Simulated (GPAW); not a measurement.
# Near-edge structure at the Mg K edge of NaMgF3 (Pm-3m), part 2 of 3

What does one-electron theory with a core hole give for the Mg K edge of NaMgF3 (Pm-3m)?

GPAW 26.7.0; X-ray absorption from dipole matrix elements to empty bands, plane-wave PAW LDA.

So far. Step 2 (The field without a hole): The mesh shows a gap of 5.62 eV, so the hole is first treated in a charged cell, without the excited electron. Step 3 (Spectrum without a core hole, Mg atom 1): Main maxima below 24 eV (height): 10.8 eV (2.29) and 17.1 eV (2.27). A K edge sees empty p states on the absorber.

**5. Spectrum with FCH, Mg atom 1**

The holes are 5.6 Å apart. In GPAW the data set carries the hole's charge, so charge=0 means a charged cell and charge=-1 a neutral one. The excited electron is left out and a uniform background balances the charge. After the field has converged, empty bands are computed with the density fixed and the dipole matrix elements are summed.

xas.py reads:

```python
import numpy as np
from ase import Atoms
from ase.parallel import parprint, paropen
from gpaw import GPAW, PW, FermiDirac, Mixer, MixerDif, setup_paths
from gpaw.test import gen
setup_paths.insert(0, '.')
gen('Mg', name='fch1s', xcname='LDA', corehole=(1, 0, 1), write_xml=True)
from gpaw.mpi import world
world.barrier()

atoms = Atoms('Mg2Na2F6',
    cell=[[3.950839, 0, 3.950839],
     [0, 3.950839, 3.950839],
     [-3.950839, 0, 3.950839]],
    scaled_positions=[[0.25, 0.5, 0.75],
     [0.75, 0.5, 0.25],
     [0, 0, 0],
     [0.5, 0, 0.5],
     [0, 0.5, 0],
     [0.5, 0.5, 0.5],
     [0.5, 0, 0],
     [0, 0, 0.5],
     [0, 0.5, 0.5],
     [0.5, 0.5, 0]],
    pbc=True)
atoms.calc = calc = GPAW(legacy_gpaw=True, mode=PW(500, force_complex_dtype=True), xc='LDA', setups={0: 'fch1s'},
    kpts={'size': (5, 5, 5), 'gamma': True}, occupations=FermiDirac(0.02),
    charge=0, mixer=Mixer(0.1, 5, 50), maxiter=150,
    convergence={'density': 0.0001, 'eigenstates': 1e-6}, txt='scf.txt')
energy = atoms.get_potential_energy() + calc.get_reference_energy()
ef = calc.get_fermi_level()
out = dict(energy=energy, fermi=ef, forces=atoms.get_forces().tolist())
parprint(f'all-electron energy {energy:.4f} eV, Fermi level {ef:.4f} eV')
ev = np.array([[calc.get_eigenvalues(k, s) for k in range(len(calc.get_ibz_k_points()))] for s in range(calc.get_number_of_spins())])
out['homo'], out['lumo'], out['counts'] = ev[ev < ef].max(), ev[ev > ef].min(), sorted(set((ev < ef).sum((0, 2)).tolist()))
out['filled'] = (ev[:, 0] < ef).sum(1).tolist()

from ase.units import Ha
from gpaw.xas import dipole_matrix_elements
nb = int(calc.get_number_of_electrons() / 2) + 76
top, nb = nb, nb + 8 + nb // 12
nscf = calc.fixed_density(kpts={'size': (6, 6, 6), 'gamma': True}, nbands=nb,
    convergence={'bands': top, 'eigenstates': 5e-3}, maxiter=60, txt='nscf.txt')
cell = atoms.cell.array
ops = [cell.T @ U.T @ np.linalg.inv(cell.T) for U in nscf.wfs.kd.symmetry.op_scc]
filled = [38]  # bands filled in the ground state, by spin
E = np.arange(-6, 34, 0.1)
fwhm = np.interp(E, [4, 25], [0.9, 3.5])
Y, X, zero, highest = 0, 0, 1e9, 1e9
for spin in range(nscf.get_number_of_spins()):
    wfs = nscf.wfs
    mine = wfs.bd.get_slice()  # this rank's bands
    A = dipole_matrix_elements(wfs.setups[0])
    eps = np.zeros((wfs.kd.nibzkpts, nb))
    d = np.zeros((3, A.shape[1], wfs.kd.nibzkpts, nb), complex)
    for kpt in wfs.kpt_u:
        if kpt.s == spin and 0 in kpt.P_ani:
            eps[kpt.k, mine] = kpt.eps_n * Ha
            d[:, :, kpt.k, mine] = (kpt.weight * wfs.nspins / 2) ** 0.5 * np.inner(A, kpt.P_ani[0])
    world.sum(eps)
    world.sum(d)
    T = np.einsum('amkn,bmkn->abkn', d, d.conj()).real
    T = sum(np.einsum('ai,ijkn,bj->abkn', R, T, R) for R in ops) / len(ops)
    empty = np.ones_like(eps, bool) & (np.arange(nb) >= filled[spin])
    zero, highest = min(zero, eps[empty].min()), min(highest, eps[:, top - 1].min())
    lines = [(eps, T, empty)] if spin == 0 else lines + [(eps, T, empty)]
for eps, T, empty in lines:
    f = np.einsum('aakn->akn', T).reshape(3, -1)
    x = eps.ravel() - zero
    w = np.interp(x, E, fwhm) / 2.35482
    g = np.exp(-0.5 * ((E[:, None] - x) / w) ** 2) / (w * (2 * np.pi) ** 0.5)
    Y = Y + (f * empty.ravel()) @ g.T
    X = X + (f * ~empty.ravel()) @ g.T
out.update(E=E.round(2).tolist(), xas=Y.tolist(), xes=X.tolist(), zero=zero, valid=highest - zero, nk=len(eps), nb=nb)
for i in range(0, len(E), 10):
    parprint(f'{E[i]:7.2f}', *(f'{v:10.3e}' for v in Y[:, i]))
import json
with paropen('out.json', 'w') as f:
    json.dump(out, f)
```

Command:

```bash
> OMP_NUM_THREADS=1 mpirun -n 4 gpaw python xas.py
```

Numbers of over 12 decimals in the logs are rounded to 6 here.

What it wrote:

```text
Input parameters:
  convergence: {density: 0.0001,
                eigenstates: 1e-06}
  kpts: {gamma: True,
         size: (5, 5, 5)}
  maxiter: 150
  mixer: {backend: pulay,
          beta: 0.1,
          method: separate,
          nmaxold: 5,
          weight: 50}
  mode: {ecut: 500.0,
         force_complex_dtype: True,
         name: pw}
  occupations: {fixmagmom: False,
                name: fermi-dirac,
                width: 0.02}
  setups: {0: fch1s}

Initialize ...

[... PAW data sets ...]

Reference energy: -34529.835919  # eV

Spin-paired calculation

[... convergence settings ...]
Symmetries present (total): 24
  [... symmetry matrices ...]

125 k-points: 5 x 5 x 5 Monkhorst-Pack grid
10 k-points in the irreducible part of the Brillouin zone
       k-points in crystal coordinates                weights
   0:     0.00000000    0.00000000    0.00000000          1/125
   1:     0.20000000    0.20000000    0.00000000          8/125
   2:     0.20000000    0.20000000    0.20000000          6/125
   3:     0.40000000    0.20000000    0.00000000         12/125
   4:     0.40000000    0.20000000    0.40000000         24/125
   5:     0.40000000    0.40000000   -0.40000000         12/125
   6:     0.40000000    0.40000000   -0.20000000         24/125
   7:     0.40000000    0.40000000    0.00000000          8/125
   8:     0.40000000    0.40000000    0.20000000         24/125
   9:     0.40000000    0.40000000    0.40000000          6/125

Wave functions: Plane wave expansion
  Cutoff energy: 500.000 eV
  Number of coefficients (min, max): 3115, 3150
  Pulay-stress correction: 0.000000 eV/Ang^3 (de/decut=0.000000)
  Using FFTW library
  Wavefunction extrapolation:
    Improved wavefunction reuse through dual PAW basis

Occupation numbers: Fermi-Dirac:
  width: 0.0200  # eV

Eigensolver
   Davidson(niter=2)

Densities:
  Coarse grid: 30*30*30 grid
  Fine grid: 60*60*60 grid
  Total Charge: 1.000000

Density mixing:
  Method: separate
  Backend: pulay
  Linear mixing parameter: 0.1
  old densities: 5
  Width of damping distribution: 1.1
  Damping of long wavelength oscillations: 50

[... Hamiltonian set-up ...]
Number of atoms: 10
Number of atomic orbitals: 54
Number of bands in calculation: 50
Number of valence electrons: 76
Bands to converge: occupied

... initialized

Initializing position-dependent things.

Density initialized from atomic densities
Creating initial wave functions:
  50 bands from LCAO basis set

         Mg   F    Mg

         F         F
            Na

              F
       F         F

            Na

Atomic positions and initial magnetic moments

Positions:
   0 Mg    -1.975420    1.975420    5.926259    ( 0.0000,  0.0000,  0.0000)
   1 Mg     1.975420    1.975420    5.926259    ( 0.0000,  0.0000,  0.0000)
   2 Na     0.000000    0.000000    0.000000    ( 0.0000,  0.0000,  0.0000)
   3 Na     0.000000    0.000000    3.950839    ( 0.0000,  0.0000,  0.0000)
   4 F      0.000000    1.975420    1.975420    ( 0.0000,  0.0000,  0.0000)
   5 F      0.000000    1.975420    5.926259    ( 0.0000,  0.0000,  0.0000)
   6 F      1.975420    0.000000    1.975420    ( 0.0000,  0.0000,  0.0000)
   7 F     -1.975420    0.000000    1.975420    ( 0.0000,  0.0000,  0.0000)
   8 F     -1.975420    1.975420    3.950839    ( 0.0000,  0.0000,  0.0000)
   9 F      1.975420    1.975420    3.950839    ( 0.0000,  0.0000,  0.0000)

Unit cell:
           periodic     x           y           z      points  spacing
  1. axis:    yes    3.950839    0.000000    3.950839    30     0.1521
  2. axis:    yes    0.000000    3.950839    3.950839    30     0.1317
  3. axis:    yes   -3.950839    0.000000    3.950839    30     0.1521

  Lengths:   5.587330   5.587330   5.587330
  Angles:   60.000000  90.000000  60.000000

Effective grid spacing dv^(1/3) = 0.1659

iter:   1   -65.727575
iter:   2   -64.751819   -1.15  -1.27
iter:   3   -63.612314   -1.05  -1.35
iter:   4   -63.650821   -1.55  -1.54
iter:   5   -63.552088   -1.95  -1.89
iter:   6   -63.538566   -3.32  -2.50
iter:   7   -63.536307c  -4.24  -2.75
iter:   8   -63.537109c  -3.68  -3.02
iter:   9   -63.535549c  -4.01  -3.01
iter:  10   -63.535547c  -6.30c -4.05c

Converged after 10 iterations.

Dipole moment: (-0.723704, -0.000000, -0.000000) |e|*Ang

Energy contributions relative to reference atoms: (reference = -34529.835919)

Kinetic:         +9.210386
Potential:      -26.283217
External:        +0.000000
XC:             -47.491722
Entropy (-ST):   -0.000000
Local:           +1.029006
SIC:             +0.000000
--------------------------
Free energy:    -63.535547
Extrapolated:   -63.535547

Showing only first 2 kpts
 Kpt  Band  Eigenvalues  Occupancy
  0    36     -1.27796    2.00000
  0    37     -1.27795    2.00000
  0    38      4.38401    0.00000
  0    39      9.13434    0.00000

  1    36     -1.39323    2.00000
  1    37     -1.34130    2.00000
  1    38      4.88041    0.00000
[...]
Fermi level: 0.37497

Gap: 5.662 eV
Transition (v -> c):
  (s=0, k=0, n=37, [0.00, 0.00, 0.00]) -> (s=0, k=0, n=38, [0.00, 0.00, 0.00])
No difference between direct/indirect transitions

Forces in eV/Ang:
  0 Mg   -0.00000   -0.00000   -0.00000
  1 Mg   -0.00000   -0.00000   -0.00000
  2 Na   -0.00000    0.00000   -0.00000
  3 Na    0.00000    0.00000    0.00000
  4 F     1.84148   -0.00000   -0.00000
  5 F    -1.84148    0.00000   -0.00000
  6 F     0.00000    1.84148   -0.00000
  7 F     0.00000   -1.84148    0.00000
  8 F     0.00000    0.00000    1.84148
  9 F     0.00000   -0.00000   -1.84148
Scalar-relativistic atomic LDA calculation for Mg (Magnesium, Z=12)
Core hole in 1s state (1s occupation: 1.0)
450 radial gridpoints.
|------------------------------------------------|
|------------------------------------------------|
[... the atom generator's iteration count ...]

Energy contributions:
-------------------------
Kinetic:     +150.936470
XC:           -12.517816
Potential:   -289.511143
-------------------------
Total:       -151.092490

state      eigenvalue         ekin         rmax
-----------------------------------------------
1s^1.0 :   -50.674449    69.724812        0.084
2s^2.0 :    -4.035788    10.031038        0.518
2p^6.0 :    -2.903993     9.772171        0.430
3s^2.0 :    -0.536168     1.258278        2.050
3p^0.0 :    -0.343172     0.932201        2.381
-----------------------------------------------
(units: Bohr and Hartree)

Generating PAW setup
Kinetic energy of the core from tauc = 69.854286
Cutoffs:
rc(s)=2.060
rc(p)=2.050
rc(d)=1.960
rc(vbar)=2.000
rc(comp)=1.950
rc(nct)=2.060

Kinetic energy of the core states: 69.724812
Charge: 1.0
Core electrons: 1.0
Valence electrons: 10.0
Pseudo-core charge: 0.000000
Shape function alpha=2.630
Pseudo-electron charge 2.585279
state    eigenvalue         norm
--------------------------------
2s(2) :    -4.035788     0.092931
3s(2) :    -0.536168     1.052414
2p(6) :    -2.903993     0.049098
3p(0) :    -0.343172     1.000690
*d    :     0.000000
--------------------------------

Diagonalizing with gridspacing h=0.050

state   all-electron     PAW
-------------------------------
2s:      -4.035788    -4.036322
2p:      -2.903993    -2.904657
*d:                   -0.118527
*f:                   -0.020612
-------------------------------
all-electron energy -34593.3715 eV, Fermi level 0.3750 eV
[...]
31.00  7.672e-06  7.672e-06  7.672e-06
  32.00  6.642e-06  6.642e-06  6.642e-06
  33.00  5.016e-06  5.016e-06  5.016e-06
```

Wall time 26 s (4 MPI ranks of Intel Xeon Platinum 8488C (Sapphire Rapids), shared host); peak memory 0.3 GiB.

The Mg K spectrum, Mg atom 1, full core hole (charged cell) (energy from the lowest empty level; intensity scaled to a mean of 1 over the first 20 eV):

```tsv
E (eV)	intensity
-2.0	0.00
-0.5	0.00
1.0	0.02
2.5	0.06
4.0	0.46
5.5	1.59
7.0	1.57
8.5	3.36
10.0	1.45
11.5	0.53
13.0	0.89
14.5	1.30
16.0	1.05
17.5	0.62
19.0	0.32
20.5	0.20
22.0	0.20
23.5	0.27
25.0	0.44
26.5	0.60
28.0	0.66
29.5	0.71
31.0	0.72
```

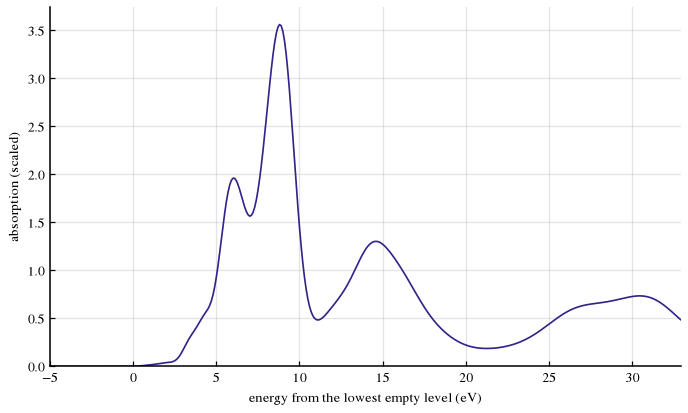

The Mg K edge, Mg atom 1, full core hole (charged cell): main maxima at 6.0, 8.8 and 14.6 eV.

Main maxima below 24 eV (height): 6.0 eV (1.96), 8.8 eV (3.56) and 14.6 eV (1.30). 

The hole costs E(hole) − E(ground) = 1304.32 eV, and the lowest empty level of the hole cell on the spectrum's mesh lies at 4.38 eV, which puts the zero at 1308.70 eV. One term is added: -12.89 eV, since the hole is spin-paired here and a spin-polarised one costs that much less in the free atom (computed apart). The photon energy is then 1295.81 eV. The tabulated edge of the element is 1303 eV. The functional and the charged cell's background leave an error in such absolute values: in the free atom LDA prices this hole 6.5 eV below PBE (computed apart), and PBE is itself good to a few eV.

**6. Reference energy of the cell**

The cell changes for the next run, so it gets a reference energy of its own.

scf.py reads:

```python
import numpy as np
from ase import Atoms
from ase.parallel import parprint, paropen
from gpaw import GPAW, PW, FermiDirac, Mixer, MixerDif, setup_paths
from gpaw.test import gen
setup_paths.insert(0, '.')
gen('Mg', name='nch1s', xcname='LDA', corehole=(1, 0, 0), write_xml=True)
from gpaw.mpi import world
world.barrier()

atoms = Atoms('MgNaF3',
    cell=[[3.950839, 0, 0],
     [0, 3.950839, 0],
     [0, 0, 3.950839]],
    scaled_positions=[[0.5, 0.5, 0.5],
     [0, 0, 0],
     [0, 0.5, 0.5],
     [0.5, 0, 0.5],
     [0.5, 0.5, 0]],
    pbc=True)
atoms.calc = calc = GPAW(legacy_gpaw=True, mode=PW(500, force_complex_dtype=True), xc='LDA', setups={0: 'nch1s'},
    kpts={'size': (5, 5, 5), 'gamma': True}, occupations=FermiDirac(0.02),
    charge=0, mixer=Mixer(0.1, 5, 50), maxiter=150,
    convergence={'density': 0.0001, 'eigenstates': 1e-6}, txt='scf.txt')
energy = atoms.get_potential_energy() + calc.get_reference_energy()
ef = calc.get_fermi_level()
out = dict(energy=energy, fermi=ef, forces=atoms.get_forces().tolist())
parprint(f'all-electron energy {energy:.4f} eV, Fermi level {ef:.4f} eV')
ev = np.array([[calc.get_eigenvalues(k, s) for k in range(len(calc.get_ibz_k_points()))] for s in range(calc.get_number_of_spins())])
out['homo'], out['lumo'], out['counts'] = ev[ev < ef].max(), ev[ev > ef].min(), sorted(set((ev < ef).sum((0, 2)).tolist()))
out['filled'] = (ev[:, 0] < ef).sum(1).tolist()
import json
with paropen('out.json', 'w') as f:
    json.dump(out, f)
```

Command:

```bash
> OMP_NUM_THREADS=1 mpirun -n 4 gpaw python scf.py
```

What it wrote:

```text
Input parameters:
  convergence: {density: 0.0001,
                eigenstates: 1e-06}
  kpts: {gamma: True,
         size: (5, 5, 5)}
  maxiter: 150
  mixer: {backend: pulay,
          beta: 0.1,
          method: separate,
          nmaxold: 5,
          weight: 50}
  mode: {ecut: 500.0,
         force_complex_dtype: True,
         name: pw}
  occupations: {fixmagmom: False,
                name: fermi-dirac,
[...]
2s(2) :    -2.913890     0.147237
3s(2) :    -0.175717     1.006311
2p(6) :    -1.717103     0.101380
3p(0) :    -0.050476     0.993759
*d    :     0.000000
--------------------------------

Diagonalizing with gridspacing h=0.050

state   all-electron     PAW
-------------------------------
2s:      -2.913890    -2.914469
2p:      -1.717103    -1.717995
*d:                    0.032132
*f:                    0.068122
-------------------------------
all-electron energy -17948.8422 eV, Fermi level 0.2983 eV
[key lines of the parts left out:]
Converged after 10 iterations.
Dipole moment: (-0.000000, -0.000000, -0.000000) |e|*Ang
Free energy:    -26.027249
Fermi level: 0.29830
```

The job ended after 5.1 s (4 MPI ranks; peak memory 0.17 GiB; 19 s of CPU time).

**7. Spectrum with FCH, Mg atom 1**

A smaller cell brings the holes closer; here they are 4.0 Å apart.

Changed against the first core-hole run: supercell atoms from 10 to 5.

Changes to xas.py since step 5:

```diff
@@ -10,15 +10,10 @@
 
-atoms = Atoms('Mg2Na2F6',
-    cell=[[3.950839, 0, 3.950839],
-     [0, 3.950839, 3.950839],
-     [-3.950839, 0, 3.950839]],
-    scaled_positions=[[0.25, 0.5, 0.75],
-     [0.75, 0.5, 0.25],
+atoms = Atoms('MgNaF3',
+    cell=[[3.950839, 0, 0],
+     [0, 3.950839, 0],
+     [0, 0, 3.950839]],
+    scaled_positions=[[0.5, 0.5, 0.5],
      [0, 0, 0],
+     [0, 0.5, 0.5],
      [0.5, 0, 0.5],
-     [0, 0.5, 0],
-     [0.5, 0.5, 0.5],
-     [0.5, 0, 0],
-     [0, 0, 0.5],
-     [0, 0.5, 0.5],
      [0.5, 0.5, 0]],
@@ -39,3 +34,3 @@
 from gpaw.xas import dipole_matrix_elements
-nb = int(calc.get_number_of_electrons() / 2) + 76
+nb = int(calc.get_number_of_electrons() / 2) + 40
 top, nb = nb, nb + 8 + nb // 12
@@ -45,3 +40,3 @@
 ops = [cell.T @ U.T @ np.linalg.inv(cell.T) for U in nscf.wfs.kd.symmetry.op_scc]
-filled = [38]  # bands filled in the ground state, by spin
+filled = [19]  # bands filled in the ground state, by spin
 E = np.arange(-6, 34, 0.1)
```

Command:

```bash
> OMP_NUM_THREADS=1 mpirun -n 4 gpaw python xas.py
```

What it wrote:

```text
Input parameters:
  convergence: {density: 0.0001,
                eigenstates: 1e-06}
  kpts: {gamma: True,
         size: (5, 5, 5)}
  maxiter: 150
  mixer: {backend: pulay,
          beta: 0.1,
          method: separate,
          nmaxold: 5,
          weight: 50}
  mode: {ecut: 500.0,
         force_complex_dtype: True,
         name: pw}
  occupations: {fixmagmom: False,
                name: fermi-dirac,
[...]
*d    :     0.000000
--------------------------------

Diagonalizing with gridspacing h=0.050

state   all-electron     PAW
-------------------------------
2s:      -4.035788    -4.036322
2p:      -2.903993    -2.904657
*d:                   -0.118527
*f:                   -0.020612
-------------------------------
all-electron energy -16644.5680 eV, Fermi level 0.4104 eV
[...]
32.00  7.177e-06  7.177e-06  7.177e-06
  33.00  6.248e-06  6.248e-06  6.248e-06
[key lines of the parts left out:]
Converged after 10 iterations.
Dipole moment: (-0.000000, -0.000000, -0.000000) |e|*Ang
Free energy:    -37.547062
Fermi level: 0.41043
```

It took 9.1 s on 4 MPI ranks; peak memory 0.2 GiB; 35 s of CPU time.

These settings depart from the first run's and aren't meant as converged.

Against the first run the r.m.s. difference is 35 %. A shift of +0.6 eV leaves 18 %. The highest intensity below 16 eV goes from 8.8 eV (3.56) to 9.3 eV (3.37).

```tsv
E (eV)	first run	this run
-2.0	0.00	0.00
-0.5	0.00	0.00
1.0	0.02	0.03
2.5	0.06	0.15
4.0	0.46	0.40
5.5	1.59	1.08
7.0	1.57	1.33
8.5	3.36	2.46
10.0	1.45	2.74
11.5	0.53	0.94
13.0	0.89	0.55
14.5	1.30	0.86
16.0	1.05	1.10
17.5	0.62	0.94
19.0	0.32	0.53
20.5	0.20	0.22
22.0	0.20	0.17
23.5	0.27	0.30
25.0	0.44	0.48
26.5	0.60	0.58
28.0	0.66	0.57
29.5	0.71	0.57
31.0	0.72	0.66
```

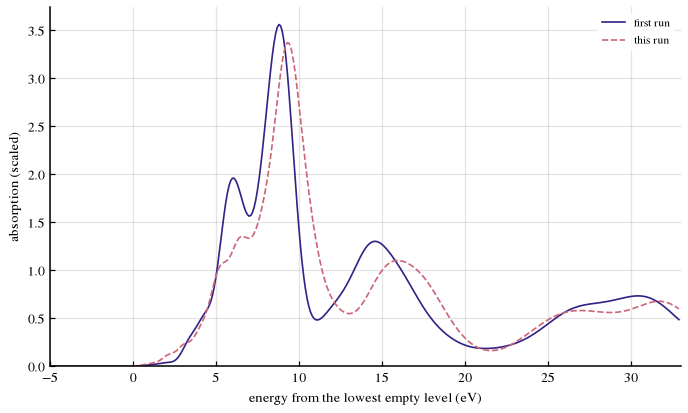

This run beside the first core-hole run.

(Continued in part 3 of 3.)

[Banner, clock and machine lines of the logs are left out without a mark of their own.]

[Logs are printed without paths, hosts, clocks, repeated set-up lines and the standing remarks that a program may print on its own settings, such as how far it seeks lower states.]

[Hosts, paths, dates, database ids (printed as entryN), source tags and the programs' standing remarks are cut or masked in the printed files.]

[Lists of maxima count a maximum above −3 eV only where it reaches 4 % of the highest in the window and stands out from its surroundings by 2 % of it (1.5 % where it reaches 55 %); shoulders and weaker maxima are passed over, and of the rest the first, up to two pre-edge ones and the few strongest are named.]
